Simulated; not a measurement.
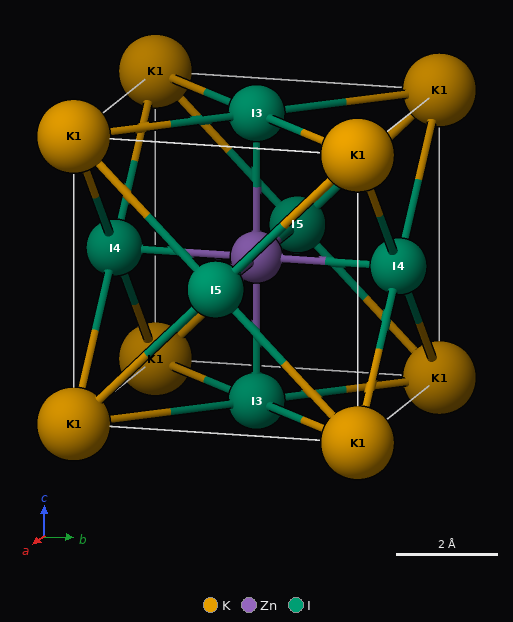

Fig. 1: The structure (ball-and-stick view of the cell of the calculation, seen slightly off an axis; atoms are numbered from 1 in the order of the input).

**Single-point calculation of KZnI3**

The run: single-point calculation of KZnI3 (Pm-3m, 5 atoms in the cell). Method and program: DFT PBE, scalar-relativistic, plane waves, PAW, no spin polarisation.

Figures and captions count atoms from 1; the log counts them from 0 in places.

### The input
```yaml
crystal:
  lattice:
    - [5.8610840389, 0.0, 0.0]
    - [0.0, 5.8610840389, 0.0]
    - [0.0, 0.0, 5.8610840389]
  atoms:
    - { symbol: K, position: [0.0, 0.0, 0.0] }
    - { symbol: Zn, position: [0.5, 0.5, 0.5] }
    - { symbol: I, position: [0.5, 0.5, 0.0] }
    - { symbol: I, position: [0.5, 0.0, 0.5] }
    - { symbol: I, position: [0.0, 0.5, 0.5] }
basis:
  ecutwfc: 420
kpoints:
  mp_grid: { grid: [4, 4, 4] }
hamiltonian:
  xc: pbe
scf:
  occupations: { method: gaussian, width: 0.05 }
output:
  forces: true
  stress: true
  eigenvalues: true
```

Run on 1 thread of an Arm (aarch64) CPU, shared host.

Launched with:
```bash
dft run input.yaml --threads 1 --pin off --max-ram 1228MiB --backend cpu --events-out ev --progress --plain --runs-dir out
```

### The program's output
```
Engine: dft, aarch64-unknown-linux-gnu
Pseudopotentials: kind: paw
Pseudopotential: K, paw, valence charge 9, recommended cutoff 420 eV (normal), K.paw
Pseudopotential: Zn, paw, valence charge 12, recommended cutoff 420 eV (normal), Zn.paw
Pseudopotential: I, paw, valence charge 17, recommended cutoff 420 eV (normal), I.paw
Functional definition: PBE
  parameter kappa = 0.804
  parameter beta = 0.06672455060314922
  exchange = pbe_x(kappa = kappa, mu = beta*pi^2/3)
  correlation = pbe_c(beta = beta)
Crystal: 5 atoms, lattice volume = 201.342 Å³
Basis set: ecut = 420 eV, 3887 PW (Γ), exchange–correlation on 80×80×80 points (8 copies of the dense FFT grid, shifted against one another)
Bands: 44, of which v1, the nominal top of the filled ones, is band 36 counted from 1 (35 counted from 0)
Symmetry: 48 space group operations
Space group: Pm-3m (ITA 221), of the structure as read, at distance tolerance 5.9e-5 Å
k-points: 10 of 64
Non-local potential: K, projectors of the file, l = 0: 3, l = 1: 2, l = 2: 2
Non-local potential: Zn, projectors of the file, l = 0: 2, l = 1: 2, l = 2: 3, l = 3: 1
Non-local potential: I, projectors of the file, l = 0: 2, l = 1: 2, l = 2: 2, l = 3: 2
PAW form: soft (Blöchl's): semilocal exchange-correlation on the pseudo side does not see the compensation charge
PAW one-centre angular grid: K, 110 points (default); XC on 64 Gauss nodes
PAW one-centre angular grid: Zn, 590 points (default); XC on 64 Gauss nodes
PAW one-centre angular grid: I, 590 points (default); XC on 64 Gauss nodes
Initial density: superposition of atomic densities (neutral atoms: chi_scale 0, normalization atom), corrected by the library's trained network
Initial wavefunctions: pseudopotential atomic-orbital guess
Functional: x = pbe(κ = 0.804, μ = 0.2195149727645171), c = pbe(β = 0.06672455060314922)
SCF iter   1: F=—  HF=-27399.427443 eV  |F-HF|=—  |Δ(HF+E_count)|=         —  Δρ=1.15e-3  dr2=3.69e-3  ethr=1.77e-3  ⟨swp⟩=10.8  Hψ=2149  notcnv=0  defer=3
preconditioner: auto → LDOS  [insulator: Δε(μ)=0.628 eV  Ē_g=11.419 eV  σ=0.050 eV  W_gap=0.87  n_scr=32 (ndim 8)  ℏωp=16.6 eV  f_vac=0.171  D(μ)=1.60/eV (n_scr^D=6)  ε∞_Penn≈3.1  β→1.0]
SCF iter   2: F=—  HF=-27399.428089 eV  |F-HF|=—  |Δ(HF+E_count)|=   6.46e-4  Δρ=7.78e-4  dr2=2.45e-3  ethr=5.13e-6  ⟨swp⟩=2.7  Hψ=960  notcnv=0  defer=27
SCF iter   3: F=—  HF=-27399.426996 eV  |F-HF|=—  |Δ(HF+E_count)|=   1.09e-3  Δρ=1.14e-4  dr2=2.01e-5  ethr=3.41e-6  ⟨swp⟩=2.0  Hψ=582  notcnv=0  defer=17
automatic band count: iteration 3 solves 43 bands in place of 44: the levels show a gap, and the empty bands left out lie too high to hold charge; the band table lists the bands solved (type scf.n_extra_bands for more)
SCF iter   4: F=—  HF=-27399.426969 eV  |F-HF|=—  |Δ(HF+E_count)|=   2.68e-5  Δρ=5.43e-5  dr2=6.17e-6  ethr=2.79e-8  ⟨swp⟩=2.1  Hψ=697  notcnv=0  defer=17
SCF iter   5: F=—  HF=-27399.426972 eV  |F-HF|=—  |Δ(HF+E_count)|=   2.27e-6  Δρ=5.75e-5  dr2=4.40e-6  ethr=8.57e-9  ⟨swp⟩=2.5  Hψ=702  notcnv=0  defer=17
SCF iter   6: F=—  HF=-27399.426970 eV  |F-HF|=—  |Δ(HF+E_count)|=   2.04e-6  Δρ=2.29e-5  dr2=8.33e-7  ethr=6.10e-9  ⟨swp⟩=2.0  Hψ=478  notcnv=0  defer=17
SCF iter   7: F=-27399.426969 eV  HF=-27399.426969 eV  |F-HF|=6.36e-8  |Δ(HF+E_count)|=   4.02e-7  Δρ=4.68e-6  dr2=3.31e-8  ethr=1.39e-10  ⟨swp⟩=9.1  Hψ=1996  notcnv=0
SCF 1 converged in 7 iterations: F = -27399.426969 eV  dr2 = 3.31e-8
  greatest PAW one-centre occupation: 0.999 electrons in one spin orbital (limit 2), on the I atom at site 3 (counted from 0), in its partial waves of l = 2
```

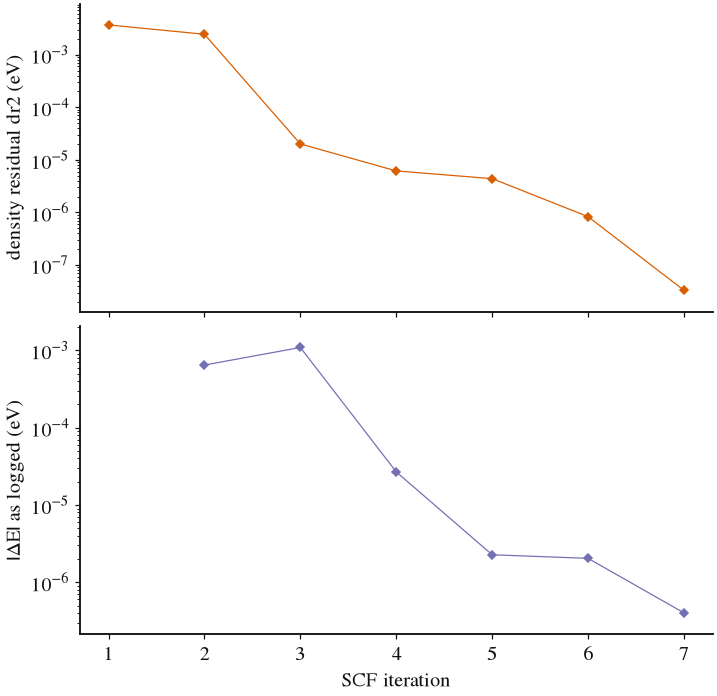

Fig. 2: Convergence of the self-consistent field: density residual dr2 and size of the energy change against the SCF iteration. The residual falls at every step.

```
SCF converged after 7 iterations
Free energy (F): -27399.426969 eV
Harris-Foulkes:  -27399.426969 eV  (|F-HF|=6.36e-8)
Internal energy: -27399.424974 eV  (E = F + TS)
E sigma→0 (E₀):  -27399.425971 eV
Entropy (-TS):   -0.001995 eV (-0.399 meV/atom)
Fermi energy:    3.854543 eV
--- Per-component energies (eV) ---
  E_band       = -1338.995164
  E_kinetic    = 947.525632
  E_local      = -9492.461277  (includes V_loc(G=0)·N_el)
  E_nonlocal   = 357.302926
  E_hartree    = 4564.447526
  E_xc         = -653.477425
  E_vxc        = -598.507709  (∫ρ·V_xc dr)
  E_paw        = -17062.006828  (= ΣΔE_a)
  E_vpaw       = -1681.758503  (= ΣTr[D̂ρ^β])
  E_aug_tail   = -0.000373  (compensation charges beyond the density's cutoff)
  E_ewald      = -6060.755155
  E_smearing   = -0.001995  (= −TS)
  E_closure    = -0.000000  (closes the sum)
  Σ components = -27399.426969   (vs F -27399.426969, Δ=0.00e0)
--- Forces (eV/Å), atoms counted from 1 ---
  atom   1  K     -0.00000000     0.00000000     0.00000000
  atom   2  Zn     0.00000000     0.00000000     0.00000000
  atom   3  I     -0.00000000     0.00000000    -0.00000000
  atom   4  I     -0.00000000    -0.00000000    -0.00000000
  atom   5  I      0.00000000    -0.00000000     0.00000000
  max |Σ_I F_I| component: 3.16e-29 eV/Å
--- Stress (GPa, compression-positive) ---
       -1.006538       0.000000       0.000000
        0.000000      -1.006538       0.000000
        0.000000       0.000000      -1.006538
  P = ⅓ Tr σ = -1.0065 GPa (-10.065 kbar)
--- Band table (eV; the first three rows and the last of 10) ---
  k-point 0: bands = ["-40.0374", "-40.0367", "-40.0367", "-39.9905", "-39.9905", "-39.9905", "-39.9893", "-39.9893", "-39.9893", "-39.8574", "-39.8574", "-39.8574", "-39.8568", "-39.8568", "-39.8563", "-26.0028", "-9.4606", "-9.4606", "-9.4606", "-8.1066", "-7.3400", "-7.3400", "-2.6009", "-2.6009", "-2.6009", "-2.5354", "-2.5354", "0.7954", "0.7954", "0.7954", "2.8236", "3.0217", "3.0217", "3.0217", "3.3274", "3.3274", "3.3274", "7.1948", "8.9203", "8.9203", "9.3729", "9.3729", "9.3729"]
  k-point 1: bands = ["-40.0373", "-40.0368", "-40.0367", "-39.9905", "-39.9903", "-39.9903", "-39.9894", "-39.9894", "-39.9893", "-39.8574", "-39.8574", "-39.8574", "-39.8568", "-39.8568", "-39.8563", "-26.0028", "-9.4664", "-9.4603", "-9.4603", "-8.0090", "-7.4239", "-7.3371", "-2.6432", "-2.6059", "-2.6059", "-2.6009", "-2.5353", "0.6587", "0.9029", "0.9029", "2.4041", "2.8764", "2.8764", "2.9042", "3.2324", "3.2324", "4.4167", "7.8493", "9.1551", "9.5365", "9.6020", "9.9213", "9.9213"]
  k-point 2: bands = ["-40.0372", "-40.0369", "-40.0367", "-39.9905", "-39.9899", "-39.9899", "-39.9899", "-39.9899", "-39.9893", "-39.8574", "-39.8574", "-39.8574", "-39.8568", "-39.8566", "-39.8564", "-26.0028", "-9.4721", "-9.4600", "-9.4600", "-7.8611", "-7.5586", "-7.3341", "-2.7463", "-2.6108", "-2.6108", "-2.6008", "-2.5352", "0.5816", "1.0321", "1.0321", "2.1367", "2.6671", "2.6671", "2.7957", "3.1905", "3.1905", "5.7935", "8.3782", "8.9212", "9.7325", "10.2650", "10.2699", "10.3897"]
  k-point 9: bands = ["-40.0369", "-40.0369", "-40.0369", "-39.9900", "-39.9900", "-39.9900", "-39.9898", "-39.9898", "-39.9898", "-39.8575", "-39.8573", "-39.8573", "-39.8566", "-39.8566", "-39.8566", "-26.0027", "-9.4631", "-9.4631", "-9.4631", "-7.5396", "-7.5396", "-7.5396", "-2.7777", "-2.7777", "-2.6226", "-2.6226", "-2.6226", "-1.5579", "1.6833", "1.6833", "1.6833", "3.4135", "3.4135", "3.8145", "3.8145", "3.8145", "7.6619", "7.7926", "7.7926", "7.7926", "8.4047", "10.3220", "10.3220"]
```

### Results in brief

```tsv
quantity	value
outcome	converged
space group (tolerance 0.01 Å)	Pm-3m (221)
electrons treated	72
free energy	−27399.4270 eV
Fermi energy	3.855 eV
gap on the k-point mesh	none (metallic)
pressure	−1.01 GPa
largest force (length of the vector)	under 0.001 eV/Å
wall time	11 s
peak memory	0.5 GiB
```
